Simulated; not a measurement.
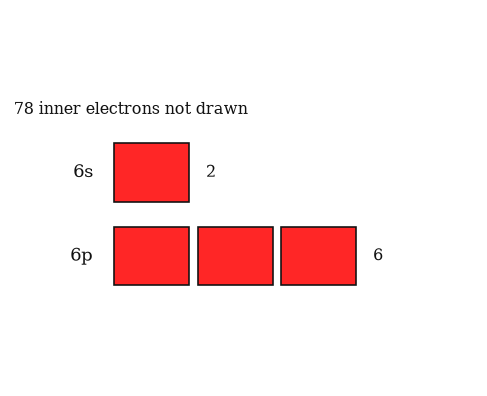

*The outer shells as the input fills them: a box for each of the 2l + 1 orbitals, shaded by the share of the shell that is filled, with the electron count at the right.*

**Atomic calculation for Ra²⁺**

- system: Ra²⁺, configuration [Rn].
- method: Dirac Kohn-Sham, PBE, spin-unpolarised, spherical densities, finite nucleus (a radial solver)

### Outcome

```tsv
quantity	value
outcome	not converged
total energy	−25038.1066 hartree
kinetic energy	29971.0884 hartree
electron–nucleus energy	−63964.5753 hartree
Hartree energy	9396.3760 hartree
exchange–correlation energy	−440.995692 hartree
SCF iterations	3
hardware	1 thread of Arm Neoverse V2, 23 GiB of memory available, shared host
```

### Diagnosis

A numerical setting was moved from its usual value: maxit = maxit. The run did not meet its convergence test in 3 iterations, so its last values are not results.

### Input file
```
Z 88
configuration [Rn]
relativity Dirac
functional pbe,pbe
spin unpolarised
j_filling energy
nucleus finite rms 5.7211 fm
c 137.035999084
max_iterations 3
```

Energies in input and log are in hartree, lengths in bohr (the nuclear radius in fm).

Launched within a batch (the task file carries these settings):
```bash
python <driver script> task.json out
```

### The program's output
```
1s1/2   1   2.0000       -3821.78320123
2s1/2   1   2.0000        -702.35330169
2p1/2   1   2.0000        -677.60562206
2p3/2   1   4.0000        -564.11947063
3s1/2   1   2.0000        -174.13692543
3p1/2   1   2.0000        -162.55858663
3p3/2   1   4.0000        -136.77229352
3d3/2   1   4.0000        -117.66091107
3d5/2   1   6.0000        -112.29790810
4s1/2   1   2.0000         -42.97997951
4p1/2   1   2.0000         -37.78708205
4p3/2   1   4.0000         -31.24132142
4d3/2   1   4.0000         -22.76302097
4d5/2   1   6.0000         -21.54544409
4f5/2   1   6.0000         -10.42234843
4f7/2   1   8.0000         -10.12305520
5s1/2   1   2.0000          -9.22885648
5p1/2   1   2.0000          -7.29437592
5p3/2   1   4.0000          -5.86450224
5d3/2   1   4.0000          -3.04750851
5d5/2   1   6.0000          -2.84682499
6s1/2   1   2.0000          -1.73761771
6p1/2   1   2.0000          -1.22877349
6p3/2   1   4.0000          -1.02100566
Etot -25038.10656766764
Ekin 29971.088418314393
Encl -63964.57532308565
Eh 9396.376028825176
Exc -440.9956917215588
err 1.1271508609087122
it 3
```

Time and hardware: the run behind this lasted 0.05 s of wall time on one thread of Arm Neoverse V2. The machine was shared with other jobs, which can slow a run.
